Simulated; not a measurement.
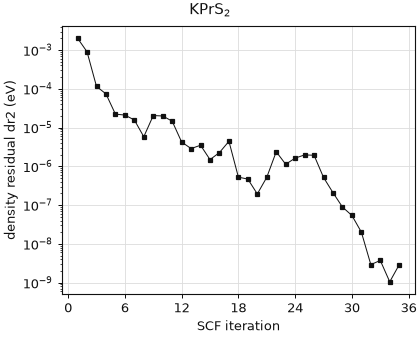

The plot shows the SCF iterations of a calculation: density residual dr2. The run starts from the density of an earlier run.

Program: an electronic-structure code.

```
crystal:
  lattice:
    - [2.1030514289, 1.2141973086, 7.2876625858]
    - [-2.0949141097, 1.2100765187, 7.2860764771]
    - [0.0004999509, -2.4192870971, 7.2860764771]
  atoms:
    - { symbol: K, position: [0.5, 0.5, 0.5] }
    - { symbol: Pr, position: [0.0, 0.0, 0.0], spin: 2.17, spin_axis: [1.0, 1.0, 0.0] }
    - { symbol: S, position: [0.2624821052, 0.2641028843, 0.2641028843] }
    - { symbol: S, position: [0.7375178948, 0.7358971157, 0.7358971157] }
basis:
  ecutwfc: 420
  ecutrho_ratio: 4
kpoints:
  mp_grid: { grid: [6, 6, 6] }
hamiltonian:
  xc: pbe
  hubbard: { sites: [{ species: Pr, l: f, u_eff: 4.0 }] }
scf:
  occupations: { method: gaussian, width: 0.05 }
  lower_state_search: "off"
  convergence: { dr2_threshold: 1.0e-09 }
output:
  forces: true
  stress: true
  eigenvalues: true
  populations: true
  hubbard: { sites: [{ species: Pr, l: f }] }
magnetization:
  noncollinear: true
  spin_orbit: true
checkpoint:
  read: start.run
  write: ck
  compress: false
  write_wavefunctions: false
  write_every: 100000
```

Run as:
```bash
dft run input.yaml --threads 4 --pin off --max-ram 9216MiB --backend cpu --events-out ev --progress --plain --runs-dir out
```

### Did the calculation converge?

It did not finish: the time limit cut it off after 35 iterations. The residual comes down slowly and unevenly, and has reached only 2.9 × 10⁻⁹ when the run stops.

### What is the residual at the start and at the end?

It starts near 2 × 10⁻³ and ends near 3 × 10⁻⁹ eV.

Time and hardware: the PBE+U single point with spin-orbit coupling behind this (4 atoms in its input) was stopped at its time limit after 3.7 min of wall time on 4 threads of Arm Neoverse V1, with a peak memory of 2 GiB. The host was shared, and the program was a development build.
